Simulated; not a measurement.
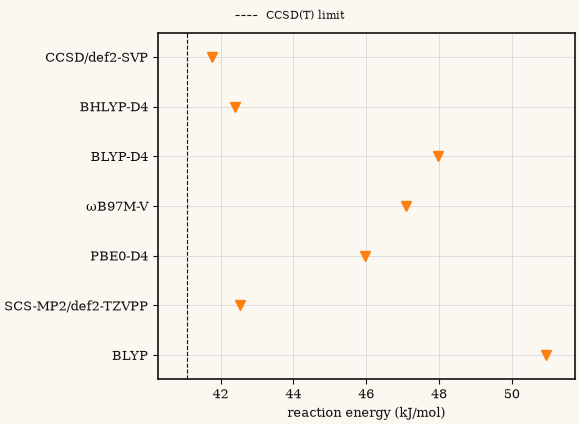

Electronic reaction energy of CH₃F₃Hf ([CH3][Hf]([F])([F])[F]) + CH₃ClMg ([CH3][Mg][Cl]) → C₂H₆F₂Hf ([CH3][Hf]([CH3])([F])[F]) + MgClF ([F][Mg][Cl]) (SMILES in brackets) at several levels (functionals in def2-TZVPP unless a basis is named), isolated molecules at PBE0-D4 triple-zeta geometries, minima by their frequencies, no zero-point or thermal terms. The line is frozen-core CCSD(T) at the basis limit (MP2 extrapolated from triple and quadruple zeta, plus CCSD(T) less MP2 in a smaller set). No dispersion term is added to BLYP. The distance of CCSD/def2-SVP and SCS-MP2/def2-TZVPP to the limit includes basis error. Core potentials past Kr. The limit lies 4.1 kJ/mol from CCSD(T)/def2-TZVPP, so the line itself is uncertain by a part of that.

Question: Which level comes closest to the line (CCSD(T) limit), and which misses most?

Answer: Closest CCSD/def2-SVP (41.8 kJ/mol), against 41.1 kJ/mol; farthest BLYP (50.9 kJ/mol).

Question: What do zero-point energy and temperature add?

Answer: Zero-point change −1.9 kJ/mol; at 298.15 K and 1 bar the CCSD(T) limit plus thermal terms gives an enthalpy of reaction of 40.9 and a free energy of 34.5 kJ/mol (harmonic PBE0-D4 modes, ideal gas).

Note: outer-core shells are correlated without core-valence functions, which makes the correlated values less sure; spin-orbit coupling is left out, and with Hf it can shift these values.
